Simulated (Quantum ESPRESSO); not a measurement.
# AlP, zinc blende or diamond type, strained in the (001) plane: a series in biaxial strain in the plane, part 5 of 6

Wanted: a table for AlP, zinc blende or diamond type, strained in the (001) plane against biaxial strain in the plane, and what can be fitted to it.

Quantum ESPRESSO 7.5; plane-wave DFT, PBE, GBRV ultrasoft pseudopotentials.

So far. Step 6 (Variable-cell relaxation, -3 %):  The last row is no step: it is a fresh SCF in the final cell with a new plane-wave basis, -0 meV from the row before. Step 8 (Complex band structure, -3 %): The message: “gep_x (266): error on zggev”. 

The structure was built from a prototype and need not be the compound's stable phase.

## Step 9: Relaxing cell and ions, 3 %

The input, m7.relax.in:

```
&control
  prefix = 'm7.relax'
  outdir = './out'
  pseudo_dir = './pseudo'
  nstep = 40
  forc_conv_thr = 0.001
  calculation = 'vc-relax'
/
&system
  ibrav = 0
  nat = 4
  ntyp = 2
  ecutwfc = 50
  ecutrho = 250
  occupations = 'fixed'
/
&electrons
  conv_thr = 1e-10
  mixing_beta = 0.6
  electron_maxstep = 120
/
&ions
/
&cell
  cell_dofree = 'z'
  press_conv_thr = 0.3
/
ATOMIC_SPECIES
  Al  26.9815  al_pbe_v1.uspp.F.UPF
  P   30.9738  p_pbe_v1.5.uspp.F.UPF
CELL_PARAMETERS angstrom
  4.01142554318000 0.00000000000000 0.00000000000000
  0.00000000000000 4.01142554318000 0.00000000000000
  0.00000000000000 0.00000000000000 5.50091421300000
ATOMIC_POSITIONS crystal
  Al  0.000000000000 0.000000000000 0.000000000000
  P   0.500000000000 0.000000000000 0.249999997900
  Al  0.500000000000 0.500000000000 0.500000000000
  P   0.000000000000 0.500000000000 0.750000002100
K_POINTS automatic
  6 6 6 0 0 0
```

Launch:

```bash
$ OMP_NUM_THREADS=1 mpirun -n 4 pw.x -nk 4 -in m7.relax.in > m7.relax.out
```

What it wrote:

```text
[banner, memory and clock lines left out]
Program PWSCF v.7.5 starts
[...]
Message from routine setup:
[...]
number of electrons       =        16.00
     number of Kohn-Sham states=            8
     kinetic-energy cutoff     =      50.0000  Ry
     charge density cutoff     =     250.0000  Ry
[...]
number of k points=    40
[...]
Dense  grid:    39789 G-vectors     FFT dimensions: (  40,  40,  54)
[...]
Starting wfcs are   16 randomized atomic wfcs
[...]
estimated scf accuracy    <       0.18314969 Ry
[...]
estimated scf accuracy    <       0.01812187 Ry
[...]
estimated scf accuracy    <       0.00268158 Ry
[...]
estimated scf accuracy    <       0.00058965 Ry
[...]
estimated scf accuracy    <       0.00008281 Ry
[...]
estimated scf accuracy    <       0.00000829 Ry
[...]
estimated scf accuracy    <       0.00000359 Ry
[...]
estimated scf accuracy    <       0.00000282 Ry
[...]
estimated scf accuracy    <          3.3E-09 Ry
[...]
estimated scf accuracy    <       0.00000014 Ry
[...]
estimated scf accuracy    <       0.00000005 Ry
[...]
estimated scf accuracy    <       0.00000005 Ry
[...]
estimated scf accuracy    <          1.1E-09 Ry
[...]
highest occupied level (ev):     4.3328
!    total energy              =     -44.62934320 Ry
     estimated scf accuracy    <          1.9E-11 Ry
[...]
one-electron contribution =       5.67308237 Ry
     hartree contribution      =       3.93872765 Ry
     xc contribution           =     -20.32013039 Ry
     ewald contribution        =     -33.92102283 Ry
     convergence has been achieved in  14 iterations
[...]
Total force =     0.000000     Total SCF correction =     0.000002
[...]
estimated scf accuracy    <       0.00000545 Ry
[...]
estimated scf accuracy    <       0.00000067 Ry
[...]
estimated scf accuracy    <       0.00000002 Ry
[...]
estimated scf accuracy    <          1.6E-09 Ry
[...]
highest occupied level (ev):     4.3949
!    total energy              =     -44.62994494 Ry
     estimated scf accuracy    <          6.7E-11 Ry
[...]
one-electron contribution =       5.75978508 Ry
     hartree contribution      =       3.92301640 Ry
     xc contribution           =     -20.33054080 Ry
     ewald contribution        =     -33.98220561 Ry
     convergence has been achieved in   5 iterations
[...]
Total force =     0.000000     Total SCF correction =     0.000000
[...]
WARNING: bfgs curvature condition failed, Theta= 0.966
[...]
estimated scf accuracy    <       0.00000660 Ry
[...]
estimated scf accuracy    <       0.00000082 Ry
[...]
estimated scf accuracy    <       0.00000003 Ry
[...]
estimated scf accuracy    <          1.9E-09 Ry
[...]
estimated scf accuracy    <          8.5E-11 Ry
[...]
estimated scf accuracy    <          3.5E-12 Ry
[...]
highest occupied level (ev):     4.4637
!    total energy              =     -44.63047561 Ry
     estimated scf accuracy    <          1.0E-12 Ry
[...]
one-electron contribution =       5.85640266 Ry
     hartree contribution      =       3.90546626 Ry
     xc contribution           =     -20.34203671 Ry
     ewald contribution        =     -34.05030782 Ry
     convergence has been achieved in   7 iterations
[...]
Total force =     0.000000     Total SCF correction =     0.000000
[...]
estimated scf accuracy    <       0.00001482 Ry
[...]
estimated scf accuracy    <       0.00000186 Ry
[...]
estimated scf accuracy    <       0.00000006 Ry
[...]
estimated scf accuracy    <          4.0E-09 Ry
[...]
estimated scf accuracy    <          2.8E-10 Ry
[...]
estimated scf accuracy    <          8.7E-12 Ry
[...]
estimated scf accuracy    <          3.7E-12 Ry
[...]
highest occupied level (ev):     4.5681
!    total energy              =     -44.63101188 Ry
     estimated scf accuracy    <          3.4E-13 Ry
[...]
one-electron contribution =       6.00382513 Ry
     hartree contribution      =       3.87858718 Ry
     xc contribution           =     -20.35935896 Ry
     ewald contribution        =     -34.15406523 Ry
     convergence has been achieved in   8 iterations
[...]
Total force =     0.000000     Total SCF correction =     0.000000
[...]
estimated scf accuracy    <       0.00002100 Ry
[...]
estimated scf accuracy    <       0.00000291 Ry
[...]
estimated scf accuracy    <       0.00000007 Ry
[...]
estimated scf accuracy    <       0.00000001 Ry
[...]
estimated scf accuracy    <          1.4E-09 Ry
[...]
estimated scf accuracy    <          2.7E-11 Ry
[...]
estimated scf accuracy    <          2.9E-12 Ry
[...]
highest occupied level (ev):     4.6967
!    total energy              =     -44.63124030 Ry
     estimated scf accuracy    <          5.4E-13 Ry
[...]
one-electron contribution =       6.18680631 Ry
     hartree contribution      =       3.84506782 Ry
     xc contribution           =     -20.38050558 Ry
     ewald contribution        =     -34.28260884 Ry
     convergence has been achieved in   8 iterations
[...]
Total force =     0.000000     Total SCF correction =     0.000000
[...]
estimated scf accuracy    <          2.1E-09 Ry
[...]
estimated scf accuracy    <          2.7E-10 Ry
[...]
estimated scf accuracy    <          8.4E-12 Ry
[...]
highest occupied level (ev):     4.6954
!    total energy              =     -44.63124032 Ry
     estimated scf accuracy    <          4.8E-13 Ry
[...]
one-electron contribution =       6.18499895 Ry
     hartree contribution      =       3.84539909 Ry
     xc contribution           =     -20.38029823 Ry
     ewald contribution        =     -34.28134014 Ry
     convergence has been achieved in   4 iterations
[...]
Total force =     0.000000     Total SCF correction =     0.000000
[...]
number of electrons       =        16.00
     number of Kohn-Sham states=            8
     kinetic-energy cutoff     =      50.0000  Ry
     charge density cutoff     =     250.0000  Ry
[...]
number of k points=    40
[...]
Dense  grid:    38651 G-vectors     FFT dimensions: (  40,  40,  54)
[...]
Starting wfcs are   16 randomized atomic wfcs
[...]
estimated scf accuracy    <       0.18580318 Ry
[...]
estimated scf accuracy    <       0.01364404 Ry
[...]
estimated scf accuracy    <       0.00175801 Ry
[...]
estimated scf accuracy    <       0.00031304 Ry
[...]
estimated scf accuracy    <       0.00002342 Ry
[...]
estimated scf accuracy    <       0.00003365 Ry
[...]
estimated scf accuracy    <       0.00000003 Ry
[...]
estimated scf accuracy    <       0.00000017 Ry
[...]
estimated scf accuracy    <       0.00000001 Ry
[...]
estimated scf accuracy    <          7.9E-09 Ry
[...]
estimated scf accuracy    <          2.5E-10 Ry
[...]
highest occupied level (ev):     4.6954
!    total energy              =     -44.63123755 Ry
     estimated scf accuracy    <          9.5E-13 Ry
[...]
one-electron contribution =       6.18499706 Ry
     hartree contribution      =       3.84540113 Ry
     xc contribution           =     -20.38029560 Ry
     ewald contribution        =     -34.28134014 Ry
     convergence has been achieved in  12 iterations
[...]
Total force =     0.000000     Total SCF correction =     0.000001
[...]
```

It took 35 s on 4 MPI ranks of Intel Xeon Platinum 8488C (Sapphire Rapids), shared host; peak memory 0.43 GiB.

Step by step:

```
step  energy less that of the first step (eV)  largest force (eV/Å)  volume (Å³)
   1                                   0.0000                0.0000        88.52
   2                                  -0.0082                0.0000        88.05
   3                                  -0.0154                0.0000        87.54
   4                                  -0.0227                0.0000        86.78
   5                                  -0.0258                0.0000        85.85
   6                                  -0.0258                0.0000        85.85
   7                                  -0.0258                0.0000        85.85
```

```
conventional cell, symmetrised  before  after  change
                         a (Å)   4.011  4.011  -0.0 %
                         b (Å)   4.011  4.011  -0.0 %
                         c (Å)   5.501  5.335  -3.0 %
              volume (Å³/atom)   22.13  21.46  -3.0 %
```

Final coordinates:

```xyz
4
Lattice="4.0114 0.0000 0.0000 0.0000 4.0114 0.0000 0.0000 0.0000 5.3354" Properties=species:S:1:pos:R:3 pbc="T T T"
Al    0.0000    0.0000    0.0000
P     2.0057    0.0000    1.3338
Al    2.0057    2.0057    2.6677
P     0.0000    2.0057    4.0015
```

 The last row is no step: it is a fresh SCF in the final cell with a new plane-wave basis, +0 meV from the row before.

Numbers from this step:

```
free energy                    : -607.2389 eV
valence top, on the run's zero : 4.695 eV
```

## Step 10: SCF with pw.x, 3 %

The input, m7.scf.in:

```
&control
  prefix = 'm7.scf'
  outdir = './out'
  pseudo_dir = './pseudo'
  calculation = 'scf'
  tprnfor = .true.
/
&system
  ibrav = 0
  nat = 4
  ntyp = 2
  ecutwfc = 40
  ecutrho = 200
  occupations = 'fixed'
  nbnd = 12
/
&electrons
  conv_thr = 1e-09
  mixing_beta = 0.6
  electron_maxstep = 120
/
ATOMIC_SPECIES
  Al  26.9815  al_pbe_v1.uspp.F.UPF
  P   30.9738  p_pbe_v1.5.uspp.F.UPF
CELL_PARAMETERS angstrom
  4.01142554300000 0.00000000000000 0.00000000000000
  0.00000000000000 4.01142554300000 0.00000000000000
  0.00000000000000 0.00000000000000 5.33539912900000
ATOMIC_POSITIONS crystal
  Al  0.000000000000 0.000000000000 0.000000000000
  P   0.500000000000 0.000000000000 0.249999999300
  Al  0.500000000000 0.500000000000 0.500000000000
  P   0.000000000000 0.500000000000 0.750000000700
K_POINTS automatic
  6 6 6 0 0 0
```

Launch:

```bash
$ OMP_NUM_THREADS=1 mpirun -n 4 pw.x -nk 4 -in m7.scf.in > m7.scf.out
```

What it wrote:

```text
[banner, memory and clock lines left out]
Program PWSCF v.7.5 starts
[...]
Message from routine setup:
[...]
number of electrons       =        16.00
     number of Kohn-Sham states=           12
     kinetic-energy cutoff     =      40.0000  Ry
     charge density cutoff     =     200.0000  Ry
[...]
number of k points=    40
[...]
Dense  grid:    27689 G-vectors     FFT dimensions: (  36,  36,  45)
[...]
Starting wfcs are   16 randomized atomic wfcs
[...]
estimated scf accuracy    <       0.18130386 Ry
[...]
estimated scf accuracy    <       0.01736238 Ry
[...]
estimated scf accuracy    <       0.00205500 Ry
[...]
estimated scf accuracy    <       0.00017384 Ry
[...]
estimated scf accuracy    <       0.00001170 Ry
[...]
estimated scf accuracy    <       0.00000011 Ry
[...]
estimated scf accuracy    <       0.00000005 Ry
[...]
estimated scf accuracy    <       0.00000002 Ry
[...]
estimated scf accuracy    <          1.0E-09 Ry
[...]
highest occupied, lowest unoccupied level (ev):     4.6955    6.0151
!    total energy              =     -44.63119029 Ry
     estimated scf accuracy    <          3.5E-10 Ry
[...]
one-electron contribution =       6.18511326 Ry
     hartree contribution      =       3.84537202 Ry
     xc contribution           =     -20.38033541 Ry
     ewald contribution        =     -34.28134015 Ry
     convergence has been achieved in  10 iterations
[...]
Total force =     0.000001     Total SCF correction =     0.000009
[...]
```

Wall time 5.5 s (4 MPI ranks); peak memory 0.35 GiB.

Read from the output:

```
free energy                          : -607.2383 eV
valence top, on the run's zero       : 4.696 eV
conduction bottom, on the run's zero : 6.015 eV
gap by band count                    : 1.320 eV
```

## Step 11: Complex bands with pwcond.x, 3 %

The input, m7.cbs.in:

```
&inputcond
  outdir = './out'
  prefixl = 'm7.scf'
  band_file = 'm7.cbs'
  ikind = 0
  ewind = 4.0
  epsproj = 1e-05
  nz1 = 7
  energy0 = 4.0
  denergy = -0.1
/
3
  0.00000000 0.00000000 1.00000000
  0.50000000 0.00000000 1.00000000
  0.50000000 0.50000000 1.00000000
51
```

Launch:

```bash
$ OMP_NUM_THREADS=1 mpirun -n 4 pwcond.x -in m7.cbs.in > m7.cbs.out
```

What it wrote:

```text
[banner, memory and clock lines left out]
Program PWCOND v.7.5 starts
[citation notice left out]

[...]
./out/m7.scf.save/

     IMPORTANT: XC functional enforced from input :
     Exchange-correlation= PBE
                           (   1   4   3   4   0   0   0)
     Any further DFT definition will be discarded
     Please, verify this is what you really want

     Reading collected, re-writing distributed wavefunctions

===== INPUT FILE containing the left lead =====

     GEOMETRY:

     lattice parameter (alat)  =       7.5805  a.u.
[...]
0.1745367  -0.0000000   3.9000000
  -0.2614503   0.0000000   3.9000000
   0.4924179   0.0000000   3.9000000
[... further energies and points left out ...]
---  E-Ef =   -0.9000000  k =    0.5000000   0.5000000
---  ie =         50  ik =          3
 Nchannels of the left tip =            0
 Right moving states:
   k1(2pi/a)   k2(2pi/a)   E-Ef (eV)
 Left moving states:
   k1(2pi/a)   k2(2pi/a)   E-Ef (eV)

---  E-Ef =   -1.0000000  k =    0.5000000   0.5000000
---  ie =         51  ik =          3
 Nchannels of the left tip =            0
 Right moving states:
   k1(2pi/a)   k2(2pi/a)   E-Ef (eV)
 Left moving states:
   k1(2pi/a)   k2(2pi/a)   E-Ef (eV)

[...]
```

Wall time 1.8 min (4 MPI ranks); peak memory 0.3 GiB.

K across = (0, 0) in the cell's reciprocal vectors; values within 0.0025 1/Å of each other count once, columns are sorted by size at each energy, a dash where no further value was kept. Table of Im kz of the slowest decaying states by energy, zero at the highest filled level of the SCF mesh:

```
energy (eV)  decay 1 (Å⁻¹)  decay 2 (Å⁻¹)  decay 3 (Å⁻¹)
      -1.00          0.617          0.852           1.58
      -0.70          0.582          0.801           1.56
      -0.40          0.544          0.746           1.53
      -0.10          0.149          0.503          0.687
       0.00          0.007          0.186          0.489
       0.20          0.094          0.239          0.458
       0.50          0.138           0.29          0.404
       0.80           0.16          0.323          0.336
       1.10          0.171          0.229          0.345
       1.40          0.172          0.302          0.358
       1.60          0.168          0.235          0.363
       1.90          0.072          0.154          0.364
       2.20          0.126           0.36           1.28
       2.50          0.072          0.351           1.24
       2.80          0.335           1.21           1.27
       3.10          0.312           1.18           1.24
       3.40          0.282           1.14           1.21
       3.70          0.024           0.24           1.10
       4.00           0.18           1.06           1.15
```

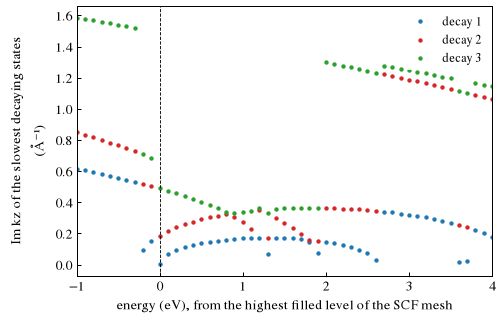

Im kz of the slowest decaying states against energy.

(Part 5 of 6 ends here.)

[Logs are printed without paths, hosts, clocks, repeated set-up lines and the standing remarks that a program may print on its own settings, such as how far it seeks lower states.]

[Hosts, paths, dates, database ids (printed as entryN), source tags and the programs' standing remarks are cut or masked in the printed files.]

[Maps of the electrostatic potential energy from the unnamed code leave out the sawtooth potential of an applied field or a dipole correction, so their vacuum need not be flat; planar profiles and work functions include it.]
